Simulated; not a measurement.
# Run report: Hf, geometry relaxation

- system: Hf (P6₃/mmc, 2 atoms in the cell)
- method: DFT, PBE, PAW with the program's default frozen-core files, scalar-relativistic, no spin polarisation

Its volume is 0.58 times that of the source entry. It belongs to a series of runs on one base structure; here: shape and atoms relaxed at 0.58 of the volume. Figures and captions count atoms from 1; the log counts them from 0 in places.

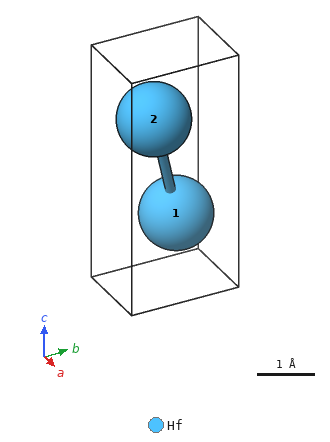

Figure 1. The structure as given in the input (ball-and-stick view of the cell of the calculation, seen slightly off an axis; atoms are numbered from 1 in the order of the input). Near neighbours in the crystal (not all of them lie inside the picture): Hf has 12 Hf at 2.62 to 2.67 Å.

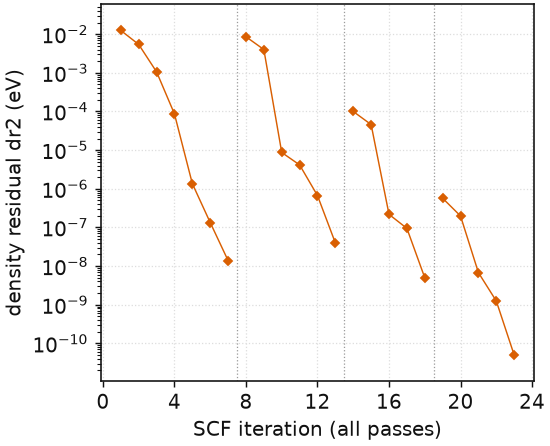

Figure 2. Convergence of the self-consistent field: density residual dr2 against the SCF iteration. The dotted lines part the SCF passes of the relaxation: geometry steps, rejected trials and re-solves on a re-selected basis. The passes take 7, 6, 5 and 5 iterations.

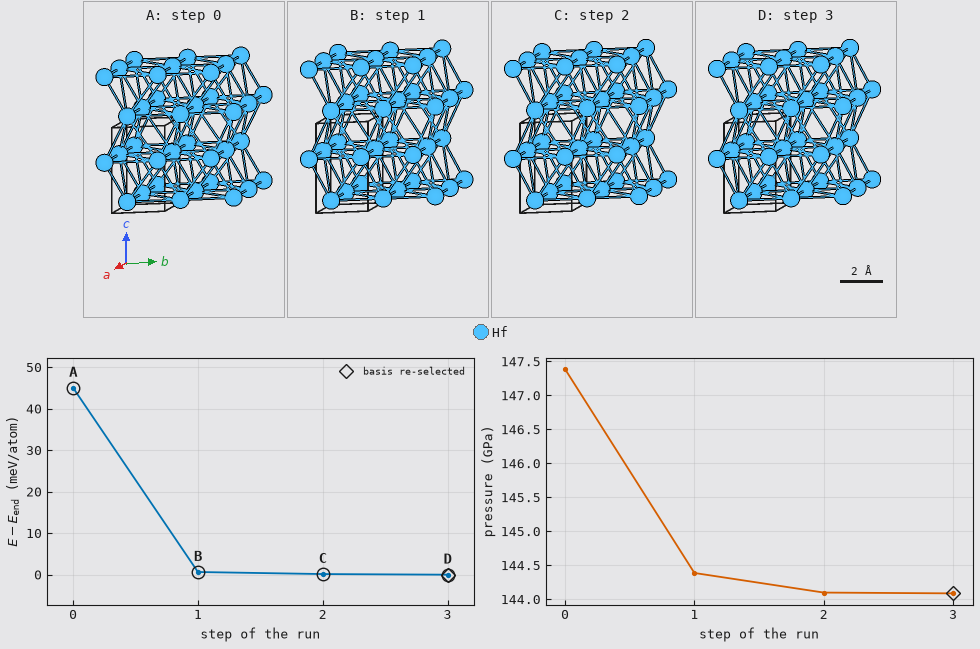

Figure 3. Frames of the relaxation (ball-and-stick view of the cell of the calculation, repeated 3 × 3 × 2, seen slightly off an axis) above the curves, on which the letters mark them (the first geometry is step 0 here and step 1 in the log).

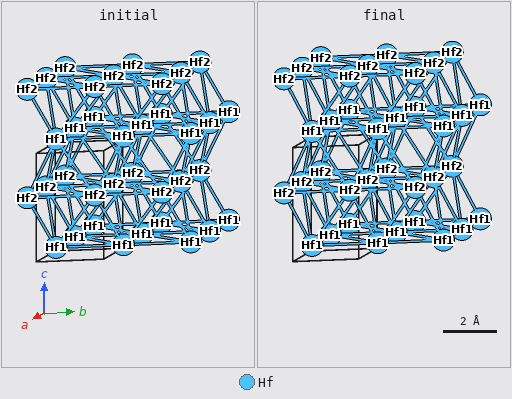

Figure 4. Before (left) and after (right) the relaxation, at one scale (ball-and-stick view of the cell of the calculation, repeated 3 × 3 × 2, seen slightly off an axis). No atom moves by more than 0.005 Å relative to the cell. The drawn cell changes at constant volume: a = b 2.672 → 2.606 Å (−2.5 %), c 4.224 → 4.442 Å (+5.2 %). Among the contacts that change: Hf1–Hf2 2.616 → 2.683 Å, Hf1–Hf1 2.672 → 2.606 Å. The space group stays P6_3/mmc (No. 194). The energy falls by 44.9 meV per atom in 2 geometry steps. All forces vanish by symmetry, so only the cell relaxes. The pressure goes from 147.39 to 144.09 GPa. A last SCF at the same geometry on a re-selected plane-wave basis shifts the energy by −0.1 meV per atom. (Atoms are counted from 1 in the order of the input.)

The input and output of the run follow.

**Input**
```yaml
crystal:
  lattice:
    - [2.6723390016, 0.0, 0.0]
    - [-1.3361695008, 2.3143134629, 0.0]
    - [0.0, 0.0, 4.2239872956]
  atoms:
    - { symbol: Hf, position: [0.3333333333, 0.6666666667, 0.25] }
    - { symbol: Hf, position: [0.6666666667, 0.3333333333, 0.75] }
kpoints:
  mp_grid: { grid: [14, 14, 8] }
scf:
  occupations: { method: fermi_dirac, width: 0.05 }
hamiltonian:
  xc: pbe
  pseudopotentials: { kind: paw }
output:
  forces: true
  stress: true
relax:
  f_tol: 0.005
  max_steps: 30
  cell: { stress_tol: 0.38, fix: [volume] }
```

Launch command:
```bash
dft run input.yaml --threads 1 --pin off --max-ram 2048MiB --backend cpu --events-out ev --progress --plain --runs-dir out
```

**The program's output**
```
Engine: dft, x86_64-unknown-linux-gnu
Pseudopotentials: kind: paw
Pseudopotential: Hf, paw, valence charge 26, recommended cutoff 420 eV (normal), Hf.paw
Functional definition: PBE
  parameter kappa = 0.804
  parameter beta = 0.06672455060314922
  exchange = pbe_x(kappa = kappa, mu = beta*pi^2/3)
  correlation = pbe_c(beta = beta)
Crystal: 2 atoms, lattice volume = 26.124 Å³
Basis set: ecut = 420 eV, 537 PW (Γ), exchange–correlation on 36×36×60 points (8 copies of the dense FFT grid, shifted against one another)
Bands: 32, of which v1, the nominal top of the filled ones, is band 26 counted from 1 (25 counted from 0)
Symmetry: 24 space group operations
Space group: P63/mmc (ITA 194), of the structure as read, at distance tolerance 3.0e-5 Å
k-points: 120 of 1568
Non-local potential: Hf, projectors of the file, l = 0: 3, l = 1: 2, l = 2: 2, l = 3: 3
PAW form: soft (Blöchl's): semilocal exchange-correlation on the pseudo side does not see the compensation charge
PAW one-centre angular grid: Hf, 590 points (default); XC on 64 Gauss nodes
Initial density: superposition of atomic densities (neutral atoms: chi_scale 0, normalization atom), corrected by the library's trained network
Initial wavefunctions: pseudopotential atomic-orbital guess
Functional: x = pbe(κ = 0.804, μ = 0.2195149727645171), c = pbe(β = 0.06672455060314922)
SCF iter   1: F=—  HF=-31436.957566 eV  |F-HF|=—  |Δ(HF+E_count)|=         —  Δρ=9.08e-3  dr2=1.25e-2  ethr=1.77e-3  ⟨swp⟩=7.0  Hψ=16029  notcnv=0  defer=4
preconditioner: auto → Kerker (q_TF=auto, 3.060 Å⁻¹)  [metal: Δε(μ)=0.014 eV  Ē_g=18.845 eV  σ=0.050 eV  W_gap=0.07  n_scr=10 (ndim 8)  ℏωp=50.3 eV  f_vac=0.000  D(μ)=1.69/eV (n_scr^D=22)]
SCF iter   2: F=—  HF=-31436.951193 eV  |F-HF|=—  |Δ(HF+E_count)|=   6.37e-3  Δρ=5.64e-3  dr2=5.43e-3  ethr=2.40e-5  ⟨swp⟩=3.5  Hψ=9699  notcnv=0  defer=55
SCF iter   3: F=—  HF=-31436.953688 eV  |F-HF|=—  |Δ(HF+E_count)|=   2.50e-3  Δρ=2.04e-3  dr2=1.06e-3  ethr=1.04e-5  ⟨swp⟩=2.6  Hψ=7319  notcnv=0  defer=53
SCF iter   4: F=—  HF=-31436.953198 eV  |F-HF|=—  |Δ(HF+E_count)|=   4.90e-4  Δρ=7.22e-4  dr2=8.67e-5  ethr=2.03e-6  ⟨swp⟩=2.5  Hψ=6660  notcnv=0  defer=53
SCF iter   5: F=—  HF=-31436.953179 eV  |F-HF|=—  |Δ(HF+E_count)|=   1.97e-5  Δρ=9.77e-5  dr2=1.36e-6  ethr=1.67e-7  ⟨swp⟩=3.7  Hψ=8161  notcnv=0  defer=53
SCF iter   6: F=—  HF=-31436.953184 eV  |F-HF|=—  |Δ(HF+E_count)|=   4.97e-6  Δρ=3.10e-5  dr2=1.34e-7  ethr=2.62e-9  ⟨swp⟩=5.4  Hψ=10952  notcnv=0  defer=53
SCF iter   7: F=-31436.953184 eV  HF=-31436.953184 eV  |F-HF|=1.00e-8  |Δ(HF+E_count)|=   2.92e-7  Δρ=1.05e-5  dr2=1.39e-8  ethr=1.00e-12  ⟨swp⟩=11.0  Hψ=41853  notcnv=0
SCF 1 converged in 7 iterations: F = -31436.953184 eV  dr2 = 1.39e-8
  greatest PAW one-centre occupation: 0.998 electrons in one spin orbital (limit 2), on the Hf atom at site 1 (counted from 0), in its partial waves of l = 0
relax step   1: F+E_penalty+E_count = -31436.95318379 eV  Δ(F+E_penalty+E_count) = +0.000e0 eV  max|allowed force component| = 4.626e-17 eV/Å  Δτ_max = 0.0000 Å  P = +147.387 GPa  Ω = 26.124 Å³  fix = [volume]  reactions: volume +147.387 GPa  (7 SCF iters, dr2 threshold 1.00e-7 eV, accepted)
Initial density: handed on by an earlier stage of this run
Initial wavefunctions: those handed on with the density
iter 1 solved again at ethr=1.59e-5 eV; its pass at ethr=3.10e-3 eV (dr2=8.29e-3 eV) is discarded
SCF iter   1: F=—  HF=-31437.044915 eV  |F-HF|=—  |Δ(HF+E_count)|=         —  Δρ=6.73e-3  dr2=8.59e-3  ethr=1.59e-5  ⟨swp⟩=2.0  Hψ=23279  notcnv=0
preconditioner: auto → Kerker (q_TF=auto, 3.060 Å⁻¹)  [metal: Δε(μ)=0.025 eV  Ē_g=18.872 eV  σ=0.050 eV  W_gap=0.12  n_scr=10 (ndim 8)  ℏωp=50.3 eV  f_vac=0.000  D(μ)=1.28/eV (n_scr^D=10)]
SCF iter   2: F=—  HF=-31437.043299 eV  |F-HF|=—  |Δ(HF+E_count)|=   1.62e-3  Δρ=4.39e-3  dr2=4.01e-3  ethr=1.59e-5  ⟨swp⟩=1.0  Hψ=3842  notcnv=0
SCF iter   3: F=—  HF=-31437.041956 eV  |F-HF|=—  |Δ(HF+E_count)|=   1.34e-3  Δρ=4.04e-4  dr2=8.70e-6  ethr=7.71e-6  ⟨swp⟩=2.0  Hψ=4362  notcnv=0
SCF iter   4: F=—  HF=-31437.041977 eV  |F-HF|=—  |Δ(HF+E_count)|=   2.12e-5  Δρ=2.09e-4  dr2=4.15e-6  ethr=1.67e-8  ⟨swp⟩=3.2  Hψ=9028  notcnv=0
SCF iter   5: F=—  HF=-31437.041971 eV  |F-HF|=—  |Δ(HF+E_count)|=   6.14e-6  Δρ=8.60e-5  dr2=6.67e-7  ethr=7.98e-9  ⟨swp⟩=3.1  Hψ=8346  notcnv=0
SCF iter   6: F=-31437.041971 eV  HF=-31437.041971 eV  |F-HF|=5.87e-8  |Δ(HF+E_count)|=   1.41e-7  Δρ=1.75e-5  dr2=3.97e-8  ethr=3.85e-10  ⟨swp⟩=6.4  Hψ=18168  notcnv=0
SCF 2 converged in 6 iterations: F = -31437.041971 eV  dr2 = 3.97e-8
relax step   2: F+E_penalty+E_count = -31437.04197134 eV  Δ(F+E_penalty+E_count) = -8.879e-2 eV  max|allowed force component| = 1.573e-16 eV/Å  Δτ_max = 0.0000 Å  P = +144.387 GPa  Ω = 26.124 Å³  energy of the carried Pulay correction = -1.234e-4 eV  fix = [volume]  reactions: volume +144.387 GPa  (6 SCF iters, dr2 threshold 2.00e-7 eV, accepted)
iter 1 solved again at ethr=1.66e-7 eV; its pass at ethr=3.10e-3 eV (dr2=8.65e-5 eV) is discarded
SCF iter   1: F=—  HF=-31437.043008 eV  |F-HF|=—  |Δ(HF+E_count)|=         —  Δρ=7.80e-4  dr2=1.00e-4  ethr=1.66e-7  ⟨swp⟩=3.1  Hψ=21713  notcnv=0
preconditioner: auto → Kerker (q_TF=auto, 3.060 Å⁻¹)  [metal: Δε(μ)=0.028 eV  Ē_g=18.875 eV  σ=0.050 eV  W_gap=0.14  n_scr=10 (ndim 8)  ℏωp=50.3 eV  f_vac=0.000  D(μ)=1.29/eV (n_scr^D=10)]
SCF iter   2: F=—  HF=-31437.042979 eV  |F-HF|=—  |Δ(HF+E_count)|=   2.97e-5  Δρ=4.99e-4  dr2=4.59e-5  ethr=1.66e-7  ⟨swp⟩=1.0  Hψ=3840  notcnv=0
SCF iter   3: F=—  HF=-31437.042965 eV  |F-HF|=—  |Δ(HF+E_count)|=   1.35e-5  Δρ=4.79e-5  dr2=2.18e-7  ethr=8.82e-8  ⟨swp⟩=2.0  Hψ=4310  notcnv=0
SCF iter   4: F=—  HF=-31437.042965 eV  |F-HF|=—  |Δ(HF+E_count)|=   2.49e-7  Δρ=2.76e-5  dr2=9.47e-8  ethr=3.85e-10  ⟨swp⟩=6.0  Hψ=18483  notcnv=0
SCF iter   5: F=-31437.042965 eV  HF=-31437.042965 eV  |F-HF|=2.16e-9  |Δ(HF+E_count)|=   1.68e-7  Δρ=7.90e-6  dr2=5.00e-9  ethr=1.82e-10  ⟨swp⟩=5.5  Hψ=16553  notcnv=0
SCF 3 converged in 5 iterations: F = -31437.042965 eV  dr2 = 5.00e-9
relax step   3: F+E_penalty+E_count = -31437.04296526 eV  Δ(F+E_penalty+E_count) = -9.939e-4 eV  max|allowed force component| = 4.533e-16 eV/Å  Δτ_max = 0.0000 Å  P = +144.099 GPa  Ω = 26.124 Å³  energy of the carried Pulay correction = -1.365e-4 eV  fix = [volume]  reactions: volume +144.099 GPa  (5 SCF iters, dr2 threshold 2.00e-7 eV, accepted)
Initial wavefunctions: pseudopotential atomic-orbital guess (no wavefunctions were taken with the density)
iter 1 solved again at ethr=4.72e-9 eV; its pass at ethr=3.10e-3 eV (dr2=2.45e-6 eV) is discarded
SCF iter   1: F=—  HF=-31437.043275 eV  |F-HF|=—  |Δ(HF+E_count)|=         —  Δρ=1.35e-4  dr2=5.69e-7  ethr=4.72e-9  ⟨swp⟩=7.3  Hψ=37694  notcnv=0
SCF iter   2: F=—  HF=-31437.043264 eV  |F-HF|=—  |Δ(HF+E_count)|=   1.09e-5  Δρ=7.50e-5  dr2=1.98e-7  ethr=1.10e-9  ⟨swp⟩=2.8  Hψ=7068  notcnv=0
SCF iter   3: F=—  HF=-31437.043265 eV  |F-HF|=—  |Δ(HF+E_count)|=   4.63e-7  Δρ=1.29e-5  dr2=6.78e-9  ethr=3.81e-10  ⟨swp⟩=2.4  Hψ=7311  notcnv=0
SCF iter   4: F=—  HF=-31437.043265 eV  |F-HF|=—  |Δ(HF+E_count)|=   1.36e-9  Δρ=3.41e-6  dr2=1.25e-9  ethr=2.22e-12  ⟨swp⟩=9.4  Hψ=26273  notcnv=0
SCF iter   5: F=-31437.043265 eV  HF=-31437.043265 eV  |F-HF|=2.91e-11  |Δ(HF+E_count)|=  5.60e-10  Δρ=7.65e-7  dr2=5.00e-11  ethr=2.22e-12  ⟨swp⟩=6.9  Hψ=19437  notcnv=0
SCF 4 converged in 5 iterations: F = -31437.043265 eV  dr2 = 5.00e-11
relax step   4: F+E_penalty+E_count = -31437.04326460 eV  Δ(F+E_penalty+E_count) = -2.993e-4 eV  max|allowed force component| = 4.441e-16 eV/Å  Δτ_max = 0.0000 Å  P = +144.087 GPa  Ω = 26.124 Å³  fix = [volume]  reactions: volume +144.087 GPa  stress off target by 2.93e-1 GPa on what of the cell is left free  SCF on the basis re-selected at this cell (its energy is not comparable with the rows above)  (5 SCF iters)
basis re-selected at this cell: Δ(F+E_penalty+E_count) = -2.993e-4 eV, ΔP = -0.012 GPa vs the last step (what re-selecting the basis moved, of the pressure what is left beyond the Pulay correction that the steps carried, after the strain that the cell walked since its last selection, with what the two solves' SCF thresholds leave and, on support functions, any second-order correction that the steps lacked; it is no measure of the basis error at this ecutwfc). This SCF's stress stands 2.93e-1 GPa from its target on what of the cell is left free (relax.cell.stress_tol is 3.80e-1 GPa) and its largest allowed force component is 4.44e-16 eV/Å (relax.f_tol is 5.00e-3 eV/Å): within both
SCF converged after 5 iterations
Free energy (F): -31437.043265 eV
Harris-Foulkes:  -31437.043265 eV  (|F-HF|=2.91e-11)
Internal energy: -31437.032473 eV  (E = F + TS)
E sigma→0 (E₀):  -31437.037869 eV
Entropy (-TS):   -0.010791 eV (-5.396 meV/atom)
Fermi energy:    34.885984 eV
--- Per-component energies (eV) ---
  E_band       = 882.335821
  E_kinetic    = 908.025455
  E_local      = -7080.718504  (includes V_loc(G=0)·N_el)
  E_nonlocal   = -2481.617540
  E_hartree    = 3642.561076
  E_xc         = -620.117784
  E_vxc        = -558.832316  (∫ρ·V_xc dr)
  E_paw        = -13870.540241  (= ΣΔE_a)
  E_vpaw       = 2810.356752  (= ΣTr[D̂ρ^β])
  E_aug_tail   = -0.000003  (compensation charges beyond the density's cutoff)
  E_ewald      = -11934.624932
  E_smearing   = -0.010791  (= −TS)
  E_closure    = -0.000000  (closes the sum)
  Σ components = -31437.043265   (vs F -31437.043265, Δ=0.00e0)
--- Forces (eV/Å), atoms counted from 1 ---
  atom   1  Hf     0.00000000    -0.00000000     0.00000000
  atom   2  Hf     0.00000000     0.00000000    -0.00000000
  max |Σ_I F_I| component: 5.55e-17 eV/Å
--- Stress (GPa, compression-positive) ---
      143.940472       0.000000       0.000000
        0.000000     143.940472       0.000000
        0.000000       0.000000     144.380660
  P = ⅓ Tr σ = 144.0872 GPa (1440.872 kbar)
--- Relaxed structure (3 steps of the walk, 3 accepted, 1 SCFs on fresh bases) ---
  F+E_penalty+E_count = -31437.04326460 eV   max|allowed force component| = 4.441e-16 eV/Å   (the final SCF, on the basis selected at the relaxed cell)
  cell:  # Å, volume = 26.1238 Å³
    - [2.6058424784740675, -2.7752785133187827e-33, 0.0]
    - [-1.3029212392370337, 2.256725784619147, 1.0930092883322865e-18]
    - [0.0, 1.9949144408871926e-18, 4.442315348292088]
  atoms:
    - { symbol: Hf, position: [0.33333333333333326, 0.6666666666666665, 0.24999999999999997] }
    - { symbol: Hf, position: [0.6666666666666666, 0.33333333333333326, 0.7499999999999999] }
```

**Trajectory as extended XYZ (Å, eV, eV/Å), 4 frames, from step=1 to step=4**
```
2
Lattice="2.6723 0.0000 0.0000 -1.3362 2.3143 0.0000 0.0000 0.0000 4.2240" Properties=species:S:1:pos:R:3:forces:R:3 step=1 energy=-31436.95318 pressure_GPa=147.39
Hf    0.0000    1.5429    1.0560    0.0000   0.0000   0.0000
Hf    1.3362    0.7714    3.1680    0.0000   0.0000   0.0000
2
Lattice="2.6120 0.0000 0.0000 -1.3060 2.2621 0.0000 0.0000 0.0000 4.4213" Properties=species:S:1:pos:R:3:forces:R:3 step=2 energy=-31437.04197 pressure_GPa=144.39
Hf    0.0000    1.5081    1.1053    0.0000   0.0000   0.0000
Hf    1.3060    0.7540    3.3160    0.0000   0.0000   0.0000
2
Lattice="2.6058 0.0000 0.0000 -1.3029 2.2567 0.0000 0.0000 0.0000 4.4423" Properties=species:S:1:pos:R:3:forces:R:3 step=3 energy=-31437.04297 pressure_GPa=144.10
Hf    0.0000    1.5045    1.1106    0.0000   0.0000   0.0000
Hf    1.3029    0.7522    3.3317    0.0000   0.0000   0.0000
2
Lattice="2.6058 0.0000 0.0000 -1.3029 2.2567 0.0000 0.0000 0.0000 4.4423" Properties=species:S:1:pos:R:3:forces:R:3 step=4 energy=-31437.04327 pressure_GPa=144.09
Hf    0.0000    1.5045    1.1106    0.0000   0.0000   0.0000
Hf    1.3029    0.7522    3.3317    0.0000   0.0000   0.0000
```

**Summary**

| quantity | value |
| --- | --- |
| outcome | converged |
| space group (tolerance 0.01 Å) | P6₃/mmc (194) |
| electrons treated | 52 |
| free energy | −31437.0433 eV |
| Fermi energy | 34.886 eV |
| pressure | 144.09 GPa |
| final volume | 26.12 Å³ |
| largest force (length of the vector) at the end | under 0.001 eV/Å |
| final cell | a = 2.606 Å, b = 2.606 Å, c = 4.442 Å, α = 90.00°, β = 90.00°, γ = 120.00° |
| hardware | 1 thread of Intel Xeon (Sapphire Rapids), 64 GiB of memory available, shared host |
| wall time | 15 s |
| peak memory | 0.43 GiB |

Spin–orbit coupling is left out, which matters for Hf. The cell is under a pressure of 144 GPa at this level, so it is not at its equilibrium volume.
